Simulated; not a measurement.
**La on Pb(111): change of the work function**

How does La on the bridge site change the work function of Pb(111) as the layer fills?

Main program and level: unnamed code; plane-wave DFT, PBE, built-in PAW, in the first sound run; inputs show where later runs differ.

## (1) Starting point

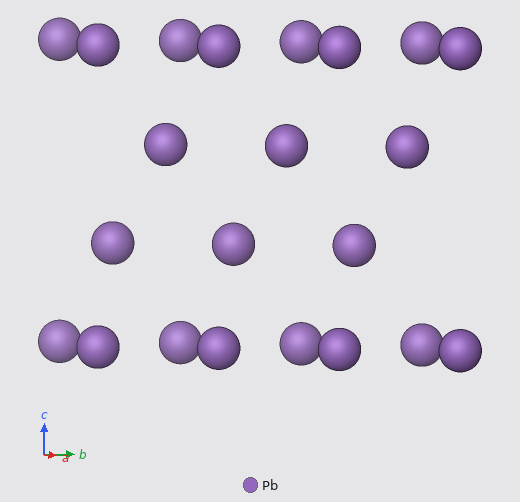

The cell as given, from the side, with the c axis up (lead purple). 1×3×1 cells are drawn. Some periodic images of atoms are drawn too.

The cell holds 4 atoms: 4 Pb. Cell: a = 3.500 Å, b = 3.500 Å, c = 26.574 Å, α = 90.0°, β = 90.0°, γ = 60.0°. Vacuum lies along c.

## (2) The clean slab

The bare slab comes first, as the zero from which every change is counted. The two lowest layers are held at bulk places and the upper ones relax. The dipole correction removes the false field that a one-sided slab makes across the periodic vacuum, so each face gets a flat vacuum level of its own.

input.yaml

```yaml
crystal:
  lattice:
    - [3.5001785669, 0.0, 0.0]
    - [1.7500892834, 3.0312435567, 0.0]
    - [0.0, 0.0, 26.5736514975]
  atoms:
    - { symbol: Pb, position: [0.0, 0.0, 0.3386813438] }
    - { symbol: Pb, position: [0.3333333333, 0.3333333333, 0.4462271146] }
    - { symbol: Pb, position: [0.6666666667, 0.6666666667, 0.5537728854] }
    - { symbol: Pb, position: [0.0, 0.0, 0.6613186562] }
kpoints:
  mp_grid: { grid: [10, 10, 1] }
hamiltonian:
  xc: pbe
scf:
  occupations: { method: fermi_dirac, width: 0.1 }
  convergence: { dr2_threshold: 1.0e-08 }
efield:
  axis: 3
  dipole_correction: true
  ramp_position: 0.97
  ramp_width: 0.06
relax:
  f_tol: 0.02
  max_steps: 60
  constraints: [{ sites: [0, 1] }]
output:
  write_potential: true
  write_density: true
  volumetric_format: npy
```

Command:

```console
$ dft run input.yaml --threads 4 --pin off --max-ram 12288MiB --backend cpu --events-out ev --progress --plain --runs-dir out
```

Numbers of over 12 decimals in the logs are rounded to 6 here.

What it wrote:

```text
Engine: dft, aarch64-unknown-linux-gnu
Pseudopotentials: kind: paw
Pseudopotential: Pb, paw, valence charge 14, recommended cutoff 420 eV (normal), Pb.paw
Functional definition: PBE
  parameter kappa = 0.804
  parameter beta = 0.066725
  exchange = pbe_x(kappa = kappa, mu = beta*pi^2/3)
  correlation = pbe_c(beta = beta)
Crystal: 4 atoms, lattice volume = 281.944 Å³
Basis set: ecut = 420 eV, 5471 PW (Γ), exchange–correlation on 48×48×360 points (8 copies of the dense FFT grid, shifted against one another)
Bands: 34, of which v1, the nominal top of the filled ones, is band 28 counted from 1 (27 counted from 0)
Symmetry: 6 space group operations
k-points: 14 of 100 (time reversal used)
Non-local potential: Pb, projectors of the file, l = 0: 2, l = 1: 2, l = 2: 2, l = 3: 2
PAW form: soft (Blöchl's): semilocal exchange-correlation on the pseudo side does not see the compensation charge
PAW one-centre angular grid: Pb, 590 points (default); XC on 64 Gauss nodes
Initial density: superposition of atomic densities (neutral atoms: chi_scale 0, normalization atom), corrected by the library's trained network
Initial wavefunctions: pseudopotential atomic-orbital guess
Functional: x = pbe(κ = 0.804, μ = 0.219515), c = pbe(β = 0.066725)
SCF iter   1: F=—  HF=-47625.331061 eV  |F-HF|=—  |Δ(HF+E_count)|=         —  Δρ=8.70e-4  dr2=1.64e-2  ethr=1.77e-3  p=0.000 e·Å  D=7.27e-14 V/Å  ΔV_dip=-0.00 eV  dr2_dipole=1.42e-8  V_vac-E_F(+/−)=3.69/3.69 eV  ⟨swp⟩=8.6  Hψ=2271  notcnv=0
efield: sawtooth ramp at fractional position 0.9700 (set: `efield.ramp_position`, or a place that a band, a saddle search or an elastic batch's reference lends), width 0.0600; the density the first Hamiltonian is built on has a dipole p = 0.000 e·Å; the dipole correction subtracts the counter field D = 7.27e-14 V/Å, which shifts the + side's vacuum level by -0.00 eV against the − side's; the planar-averaged density in the ramp window peaks in size at 1.4e-5 e/Å³
preconditioner: auto → LDOS  [metal: Δε(μ)=0.119 eV  Ē_g=15.837 eV  σ=0.100 eV  W_gap=0.29  n_scr=22 (ndim 8)  ℏωp=16.5 eV  f_vac=0.523  D(μ)=2.04/eV (n_scr^D=8)  β→1.0]
SCF iter   2: F=—  HF=-47625.332287 eV  |F-HF|=—  |Δ(HF+E_count)|=   1.23e-3  Δρ=6.22e-4  dr2=3.26e-3  ethr=2.93e-5  p=0.000 e·Å  D=2.41e-5 V/Å  ΔV_dip=-0.00 eV  dr2_dipole=1.57e-8  V_vac-E_F(+/−)=3.71/3.71 eV  ⟨swp⟩=2.4  Hψ=1031  notcnv=0  defer=2
SCF iter   3: F=—  HF=-47625.331963 eV  |F-HF|=—  |Δ(HF+E_count)|=   3.24e-4  Δρ=3.15e-4  dr2=1.03e-3  ethr=5.82e-6  p=0.000 e·Å  D=4.07e-6 V/Å  ΔV_dip=-0.00 eV  dr2_dipole=1.54e-10  V_vac-E_F(+/−)=3.73/3.73 eV  ⟨swp⟩=2.0  Hψ=881  notcnv=0  defer=2
SCF iter   4: F=—  HF=-47625.331832 eV  |F-HF|=—  |Δ(HF+E_count)|=   1.31e-4  Δρ=9.47e-5  dr2=9.45e-5  ethr=1.84e-6  p=-0.000 e·Å  D=-1.24e-6 V/Å  ΔV_dip=0.00 eV  dr2_dipole=4.55e-11  V_vac-E_F(+/−)=3.73/3.73 eV  ⟨swp⟩=2.5  Hψ=868  notcnv=0  defer=2
SCF iter   5: F=—  HF=-47625.331809 eV  |F-HF|=—  |Δ(HF+E_count)|=   2.28e-5  Δρ=2.05e-5  dr2=3.50e-6  ethr=1.69e-7  p=-0.000 e·Å  D=-6.22e-7 V/Å  ΔV_dip=0.00 eV  dr2_dipole=4.54e-12  V_vac-E_F(+/−)=3.73/3.73 eV  ⟨swp⟩=2.6  Hψ=882  notcnv=0  defer=2
SCF iter   6: F=—  HF=-47625.331849 eV  |F-HF|=—  |Δ(HF+E_count)|=   3.98e-5  Δρ=3.00e-6  dr2=6.08e-8  ethr=6.25e-9  p=-0.000 e·Å  D=-2.85e-7 V/Å  ΔV_dip=0.00 eV  dr2_dipole=2.04e-13  V_vac-E_F(+/−)=3.73/3.73 eV  ⟨swp⟩=2.5  Hψ=900  notcnv=0  defer=2
SCF iter   7: F=-47625.331849 eV  HF=-47625.331849 eV  |F-HF|=3.24e-9  |Δ(HF+E_count)|=   1.63e-8  Δρ=1.16e-6  dr2=8.88e-9  ethr=1.79e-11  p=-0.000 e·Å  D=-2.10e-8 V/Å  ΔV_dip=0.00 eV  dr2_dipole=3.24e-13  V_vac-E_F(+/−)=3.73/3.73 eV  ⟨swp⟩=9.6  Hψ=3433  notcnv=0
SCF 1 converged in 7 iterations: F = -47625.331849 eV  dr2 = 8.88e-9
  greatest PAW one-centre occupation: 0.978 electrons in one spin orbital (limit 2), on the Pb atom at site 0 (counted from 0), in its partial waves of l = 2
relax step   1: F+E_penalty+E_count = -47625.33184911 eV  Δ(F+E_penalty+E_count) = +0.000e0 eV  max|allowed force component| = 2.121e-1 eV/Å  Δτ_max = 0.0000 Å  (7 SCF iters, accepted)
Initial density: handed on by an earlier stage of this run
Initial wavefunctions: those handed on with the density
iter 1 solved again at ethr=2.50e-5 eV; its pass at ethr=3.10e-3 eV (dr2=1.40e-2 eV) is discarded
SCF iter   1: F=—  HF=-47625.345133 eV  |F-HF|=—  |Δ(HF+E_count)|=         —  Δρ=1.02e-3  dr2=1.46e-2  ethr=2.50e-5  p=-0.000 e·Å  D=-2.10e-8 V/Å  ΔV_dip=0.00 eV  dr2_dipole=3.12e-3  V_vac-E_F(+/−)=3.74/3.74 eV  ⟨swp⟩=2.0  Hψ=1967  notcnv=0  defer=2
efield: sawtooth ramp at fractional position 0.9700 (set: `efield.ramp_position`, or a place that a band, a saddle search or an elastic batch's reference lends), width 0.0600; the density the first Hamiltonian is built on has a dipole p = -0.000 e·Å; the dipole correction subtracts the counter field D = -2.10e-8 V/Å, which shifts the + side's vacuum level by +0.00 eV against the − side's; the planar-averaged density in the ramp window peaks in size at 1.5e-7 e/Å³
preconditioner: auto → LDOS  [metal: Δε(μ)=0.103 eV  Ē_g=15.822 eV  σ=0.100 eV  W_gap=0.25  n_scr=22 (ndim 8)  ℏωp=16.5 eV  f_vac=0.520  D(μ)=2.01/eV (n_scr^D=8)  β→1.0]
SCF iter   2: F=—  HF=-47625.344271 eV  |F-HF|=—  |Δ(HF+E_count)|=   8.62e-4  Δρ=3.24e-4  dr2=6.60e-4  ethr=2.50e-5  p=-0.002 e·Å  D=-1.22e-3 V/Å  ΔV_dip=0.03 eV  dr2_dipole=3.41e-6  V_vac-E_F(+/−)=3.78/3.75 eV  ⟨swp⟩=1.7  Hψ=500  notcnv=0  defer=2
SCF iter   3: F=—  HF=-47625.344238 eV  |F-HF|=—  |Δ(HF+E_count)|=   3.35e-5  Δρ=2.00e-4  dr2=2.55e-4  ethr=1.18e-6  p=-0.000 e·Å  D=-1.01e-4 V/Å  ΔV_dip=0.00 eV  dr2_dipole=1.45e-7  V_vac-E_F(+/−)=3.74/3.74 eV  ⟨swp⟩=2.0  Hψ=884  notcnv=0  defer=2
SCF iter   4: F=—  HF=-47625.344196 eV  |F-HF|=—  |Δ(HF+E_count)|=   4.19e-5  Δρ=4.18e-5  dr2=9.73e-6  ethr=4.55e-7  p=-0.000 e·Å  D=-1.35e-4 V/Å  ΔV_dip=0.00 eV  dr2_dipole=3.46e-7  V_vac-E_F(+/−)=3.74/3.74 eV  ⟨swp⟩=2.9  Hψ=865  notcnv=0  defer=2
SCF iter   5: F=—  HF=-47625.344205 eV  |F-HF|=—  |Δ(HF+E_count)|=   9.77e-6  Δρ=1.18e-5  dr2=1.44e-6  ethr=1.74e-8  p=-0.000 e·Å  D=-1.40e-4 V/Å  ΔV_dip=0.00 eV  dr2_dipole=3.16e-7  V_vac-E_F(+/−)=3.74/3.74 eV  ⟨swp⟩=2.4  Hψ=876  notcnv=0  defer=2
SCF iter   6: F=—  HF=-47625.344206 eV  |F-HF|=—  |Δ(HF+E_count)|=   4.80e-8  Δρ=2.47e-6  dr2=2.53e-8  ethr=2.57e-9  p=-0.000 e·Å  D=-1.50e-4 V/Å  ΔV_dip=0.00 eV  dr2_dipole=4.85e-9  V_vac-E_F(+/−)=3.74/3.74 eV  ⟨swp⟩=2.8  Hψ=881  notcnv=0  defer=2
SCF iter   7: F=-47625.344206 eV  HF=-47625.344206 eV  |F-HF|=1.17e-9  |Δ(HF+E_count)|=   2.26e-8  Δρ=7.53e-7  dr2=1.84e-9  ethr=1.79e-11  p=-0.000 e·Å  D=-1.47e-4 V/Å  ΔV_dip=0.00 eV  dr2_dipole=4.14e-11  V_vac-E_F(+/−)=3.74/3.74 eV  ⟨swp⟩=9.2  Hψ=3222  notcnv=0
SCF 2 converged in 7 iterations: F = -47625.344206 eV  dr2 = 1.84e-9
relax step   2: F+E_penalty+E_count = -47625.34420552 eV  Δ(F+E_penalty+E_count) = -1.236e-2 eV  max|allowed force component| = 4.831e-2 eV/Å  Δτ_max = 0.1179 Å  (7 SCF iters, accepted)
SCF iter   1: F=—  HF=-47625.344908 eV  |F-HF|=—  |Δ(HF+E_count)|=         —  Δρ=2.70e-4  dr2=1.17e-3  ethr=1.70e-5  p=-0.000 e·Å  D=-1.47e-4 V/Å  ΔV_dip=0.00 eV  dr2_dipole=2.49e-4  V_vac-E_F(+/−)=3.75/3.74 eV  ⟨swp⟩=4.1  Hψ=1311  notcnv=0  defer=6
efield: sawtooth ramp at fractional position 0.9700 (set: `efield.ramp_position`, or a place that a band, a saddle search or an elastic batch's reference lends), width 0.0600; the density the first Hamiltonian is built on has a dipole p = -0.000 e·Å; the dipole correction subtracts the counter field D = -1.47e-4 V/Å, which shifts the + side's vacuum level by +0.00 eV against the − side's; the planar-averaged density in the ramp window peaks in size at 2.6e-7 e/Å³
preconditioner: auto → LDOS  [metal: Δε(μ)=0.098 eV  Ē_g=15.823 eV  σ=0.100 eV  W_gap=0.23  n_scr=22 (ndim 8)  ℏωp=16.5 eV  f_vac=0.520  D(μ)=2.02/eV (n_scr^D=8)  β→1.0]
SCF iter   2: F=—  HF=-47625.344825 eV  |F-HF|=—  |Δ(HF+E_count)|=   8.32e-5  Δρ=8.11e-5  dr2=6.01e-5  ethr=2.09e-6  p=-0.001 e·Å  D=-4.39e-4 V/Å  ΔV_dip=0.01 eV  dr2_dipole=4.56e-6  V_vac-E_F(+/−)=3.76/3.75 eV  ⟨swp⟩=1.1  Hψ=589  notcnv=0  defer=6
SCF iter   3: F=—  HF=-47625.344812 eV  |F-HF|=—  |Δ(HF+E_count)|=   1.27e-5  Δρ=5.07e-5  dr2=1.84e-5  ethr=1.07e-7  p=-0.000 e·Å  D=-2.84e-4 V/Å  ΔV_dip=0.01 eV  dr2_dipole=5.71e-7  V_vac-E_F(+/−)=3.75/3.74 eV  ⟨swp⟩=2.1  Hψ=867  notcnv=0  defer=6
SCF iter   4: F=—  HF=-47625.344812 eV  |F-HF|=—  |Δ(HF+E_count)|=   6.62e-7  Δρ=9.05e-6  dr2=4.56e-7  ethr=3.29e-8  p=-0.000 e·Å  D=-2.68e-4 V/Å  ΔV_dip=0.01 eV  dr2_dipole=4.60e-9  V_vac-E_F(+/−)=3.75/3.74 eV  ⟨swp⟩=2.9  Hψ=901  notcnv=0  defer=6
SCF iter   5: F=—  HF=-47625.344845 eV  |F-HF|=—  |Δ(HF+E_count)|=   3.36e-5  Δρ=2.92e-6  dr2=1.04e-7  ethr=8.14e-10  p=-0.000 e·Å  D=-2.61e-4 V/Å  ΔV_dip=0.01 eV  dr2_dipole=2.91e-9  V_vac-E_F(+/−)=3.75/3.74 eV  ⟨swp⟩=2.4  Hψ=844  notcnv=0  defer=6
SCF iter   6: F=-47625.344845 eV  HF=-47625.344845 eV  |F-HF|=4.99e-9  |Δ(HF+E_count)|=   1.06e-8  Δρ=7.91e-7  dr2=5.77e-9  ethr=1.79e-11  p=-0.000 e·Å  D=-2.62e-4 V/Å  ΔV_dip=0.01 eV  dr2_dipole=2.52e-9  V_vac-E_F(+/−)=3.75/3.74 eV  ⟨swp⟩=7.5  Hψ=3446  notcnv=0
SCF 3 converged in 6 iterations: F = -47625.344845 eV  dr2 = 5.77e-9
relax step   3: F+E_penalty+E_count = -47625.34484536 eV  Δ(F+E_penalty+E_count) = -6.398e-4 eV  max|allowed force component| = 2.338e-3 eV/Å  Δτ_max = 0.0337 Å  (6 SCF iters, accepted)
NSCF: frozen V_eff on 14 k-points
the band table was solved once a step of the walk had ended and its energy, with any forces and stress, was formed, with the checks that follow a solve (2393 applications of the Hamiltonian). They found nothing against the state; the energy, forces and stress were not computed again (output.eigenvalues in the input reference)
SCF converged after 6 iterations
Free energy (F): -47625.344845 eV
Harris-Foulkes:  -47625.344845 eV  (|F-HF|=4.99e-9)
Internal energy: -47625.277923 eV  (E = F + TS)
E sigma→0 (E₀):  -47625.311384 eV
Entropy (-TS):   -0.066922 eV (-16.731 meV/atom)
Fermi energy:    2.587128 eV
Dipole field:    D = -0.000205 V/Å  (p = -0.000320 e·Å, saw-weighted, corrected)
Work function:   Φ+ = 3.7480 eV   Φ− = 3.7425 eV
Levels:          The Fermi level and band energies are counted from a zero that moves with the ramp; work functions are not
--- Per-component energies (eV) ---
  E_band       = -612.771676
  E_kinetic    = 1153.761525
  E_local      = -42978.286906  (includes V_loc(G=0)·N_el)
  E_nonlocal   = 1398.045628
  E_hartree    = 20840.284920
  E_xc         = -881.871544
  E_vxc        = -528.228469  (∫ρ·V_xc dr)
  E_paw        = -41622.020397  (= ΣΔE_a)
  E_vpaw       = -1338.634688  (= ΣTr[D̂ρ^β])
  E_aug_tail   = 0.000190  (compensation charges beyond the density's cutoff)
  E_efield     = 0.000000  (sawtooth field / dipole correction)
  E_vefield    = 0.000747  (∫n·V_field dr)
  E_ewald      = 14464.808660
  E_smearing   = -0.066922  (= −TS)
  E_closure    = -0.000000  (closes the sum)
  Σ components = -47625.344845   (vs F -47625.344845, Δ=0.00e0)
--- Forces (eV/Å), atoms counted from 1 ---
  atom   1  Pb     0.00000000     0.00000000     0.05936292
  atom   2  Pb    -0.00000000    -0.00000000    -0.05972112
  atom   3  Pb     0.00000000     0.00000000    -0.00197815
  atom   4  Pb    -0.00000000    -0.00000000     0.00233790
  max |Σ_I F_I| component: 1.55e-6 eV/Å
--- Band table (eV; the first three rows and the last of 14) ---
  k-point 0: bands = [... 24 lower, -0.8127, 0.9855, 3.4973, 5.4484, 6.0932, 6.9429, 7.0331, 8.4707, ... 2 higher]
  k-point 1: bands = [... 24 lower, -0.6240, 1.1464, 3.6061, 5.5626, 6.2350, 6.7214, 6.9377, 7.1555, ... 2 higher]
  k-point 2: bands = [... 24 lower, -0.0786, 1.5782, 3.5012, 4.2729, 4.6354, 5.4527, 5.9466, 6.4260, ... 2 higher]
  k-point 13: bands = [... 24 lower, 0.2061, 0.2748, 0.7641, 1.1084, 1.1951, 1.8852, 2.5053, 2.8581, ... 2 higher]
--- Relaxed structure (3 steps of the walk, 3 accepted, 0 SCFs on fresh bases) ---
  F+E_penalty+E_count = -47625.34484536 eV   max|allowed force component| = 2.338e-3 eV/Å
  atoms:
    - { symbol: Pb, position: [0.0, 0.0, 0.3386813438] }
    - { symbol: Pb, position: [0.333333, 0.333333, 0.4462271146] }
    - { symbol: Pb, position: [0.666667, 0.666667, 0.559476] }
    - { symbol: Pb, position: [0, 0, 0.665402] }
```

It took 7.2 s on 4 threads of Arm Neoverse V2, shared host; peak memory 0.57 GiB; 28 s of CPU time.

The steps of the relaxation:

```csv
step,energy less that of the first step (eV),largest force component (eV/Å)
1,0.0000,0.2121
2,-0.0124,0.0483
3,-0.0130,0.0023
```

Forces are held to the 6 operations that the run works with; a distortion that breaks them can't arise in this run.

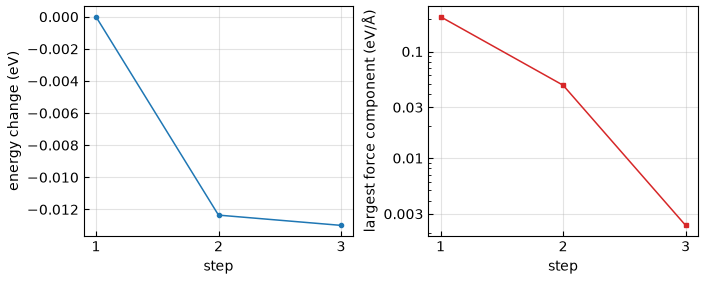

Energy and largest force along the relaxation.

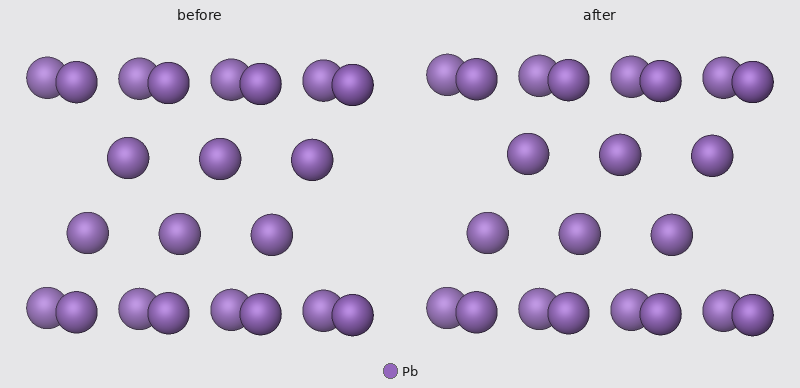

The structure before and after the relaxation, drawn at the same scale.

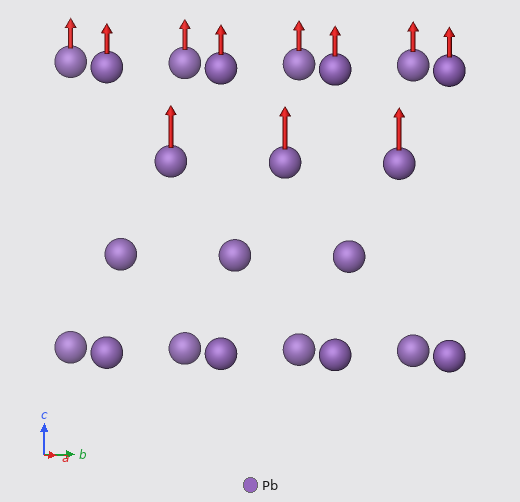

Displacements in the relaxation, exaggerated; the longest in the cell stands for 0.15 Å. 1×3×1 cells are drawn. Some periodic images of atoms are drawn too.

The atoms that moved most (Å):

```csv
atom,dx,dy,dz,length
Pb3,0.000,0.000,0.152,0.152
Pb4,0.000,0.000,0.109,0.109
```

This step gave:

| Property | Result |
| --- | --- |
| energy at zero smearing | -47625.3114 eV |
| work function, upper face | 3.748 eV |
| dipole along the normal | -3.20e-4 e·Å |

Running mean over 2.858 Å of the planar mean; the ramp of the sawtooth is left out. Table of electron's electrostatic potential energy less the Fermi level by z:

```csv
z (Å),electron's electrostatic potential energy less the Fermi level (eV)
4,3.74
6,3.59
8,-3.19
10,-5.47
12,-5.42
14,-4.95
16,-5.71
18,-5.16
20,2.93
22,3.74
```

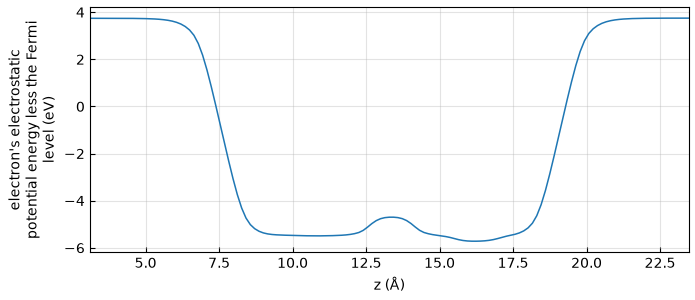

Electron's electrostatic potential energy less the Fermi level, plotted against z.

The relaxation took 3 steps and lowered the energy by 0.013 eV; the largest force on the free atoms ends at 0.0023 eV/Å.

The work function of the upper face is 3.75 eV.

(Part 1 of 5 ends here.)

[Logs are printed without paths, hosts, clocks, repeated set-up lines and the standing remarks that a program may print on its own settings, such as how far it seeks lower states.]

[Hosts, paths, dates, database ids (printed as entryN), source tags and the programs' standing remarks are cut or masked in the printed files.]

[Maps of the electrostatic potential energy from the program leave out the sawtooth potential of an applied field or a dipole correction, so their vacuum need not be flat; planar profiles and work functions include it.]
